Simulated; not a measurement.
# BN (singlet): inputs that go wrong at distance B1–N2 = 1.158 Å

2 inputs are run for BN (singlet) as typed; the log has to tell whether the result can be used and what must change.

Computed with an electronic-structure code, Gaussian basis. Level: the settings change from run to run.

23 further runs of the same task are left out: 2 for a known fault of the program, 16 that didn't finish, 5 set aside as unsound or not needed.

**1. What is computed**

The geometry derives from a PBE0/def2-TZVP stationary point (not a proven minimum). One bond is set to the value named and the two fragments are kept rigid.

2 atoms, charge 0, spin multiplicity 1.

Atoms are counted from 1 here; the program's logs count them from 0.

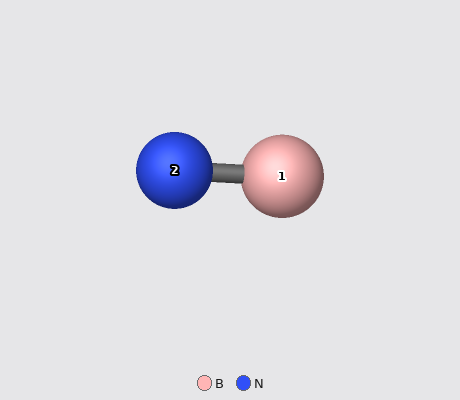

The structure; boron pink, nitrogen blue; atoms are numbered from 1 in the order of the file.

As a file:

```mol
BN
  3D, bonds by distance, orders not assigned

  2  1  0  0  0  0  0  0  0  0999 V2000
    0.0000    0.0000    0.0000 B   0  0
    0.0000    0.0000    1.1580 N   0  0
  1  2  8  0
M  END
```

**2. Input 1**

Input file in.yaml:

```yaml
crystal:
  periodic: [false, false, false]
  atoms:
    - {symbol: B, position_ang: [0.000000, 0.000000, 0.000000]}
    - {symbol: N, position_ang: [0.000000, 0.000000, 1.158000]}
basis:
  gaussian: {orbitals: cc-pVDZ}
magnetization: {spin_polarized: false, initial_magnetization: 1}
hamiltonian: {pseudopotentials: {relativity: scalar}}
correlation: {method: ccsdt, electrons: outside_noble_gas}
scf: {omitted_lower_state_checks: [cluster_reference]}
```

On the command line:

```
$ dft run in.yaml --threads 1 --pin off --events-out ev --progress --plain --max-ram 2393MiB
```

Standard output:

```text
Error: a molecule whose nuclei and cores have a total charge of 12 cannot have a net charge of 0 together with 1 unpaired electrons
```

Run time: 0.03 s. Hardware: 1 thread of Arm Neoverse V2, shared host.

What is wrong: The run was refused. The number of unpaired electrons doesn't fit the electron count. Cure: make charge and initial_magnetization agree.

**3. Input 2**

Input file in.yaml:

```yaml
crystal:
  periodic: [false, false, false]
  atoms:
    - {symbol: B, position_ang: [0.000000, 0.000000, 0.000000]}
    - {symbol: N, position_ang: [0.000000, 0.000000, 1.158000]}
basis:
  gaussian: {orbitals: aug-cc-pVDZ}
correlation: {active_space: {window: {electrons: 2, orbitals: 2}}}
magnetization: {spin_polarized: true, initial_magnetization: 0}
```

Launched as before.

Standard output:

```text
Error: invalid value for `correlation.active_space`: it starts from restricted Hartree–Fock orbitals; set hamiltonian.xc: hf without magnetization.spin_polarized
```

Wall time 0.03 s (1 thread of Arm Neoverse V2, shared host).

**Diagnosis.** The run was refused. An active space is asked on unrestricted orbitals. Cure: drop spin_polarized: true.

**4. How the runs ended**

```
input                    level    ended                                                            cause    time
    1    CCSDT on ROHF/cc-pVDZ  refused  the number of unpaired electrons doesn't fit the electron count  0.03 s
    2  CASSCF(2,2)/aug-cc-pVDZ  refused                an active space is asked on unrestricted orbitals  0.03 s
```

2 refused.
